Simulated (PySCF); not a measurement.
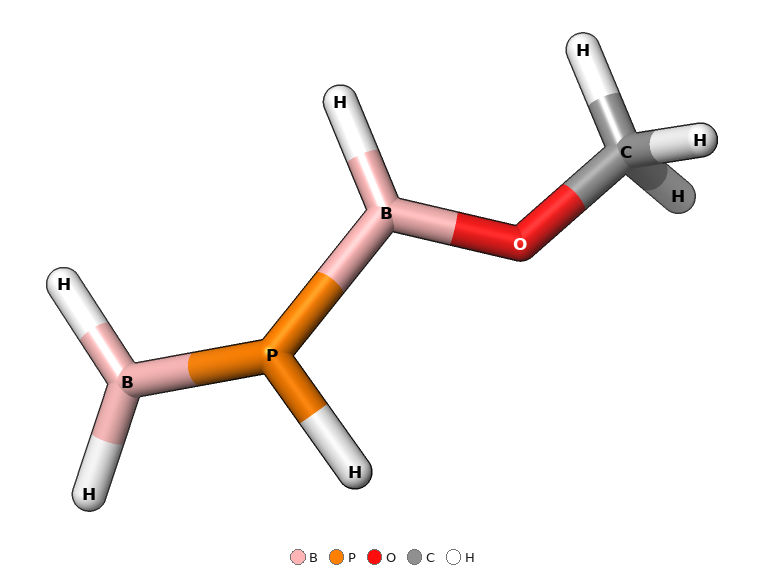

The computed structure is the end point of a GFN2-xTB optimisation. No frequency run is at hand to confirm it as a minimum. Method: CAM-B3LYP/def2-SVPD, gas phase (PySCF 2.14.0). Excitations: vertical, linear response.

### Give the HOMO energy (Kohn–Sham orbital) at this level.

−8.42 eV.

### Estimate the mean static polarisability.

75.6 bohr³.

### Give the HOMO–LUMO gap at this level.

8.18 eV.

### Estimate the dipole moment.

2.58 D.

The geometry is semi-empirical. Around B, P such bond lengths and angles can be off by a tenth of an ångström or more and by several degrees, and values that hang on the shape move with them.

Time and hardware: the TDDFT CAM-B3LYP/def2-SVPD run behind this (12 atoms in its input) took 13 s (wall time) on one thread (processor not recorded).
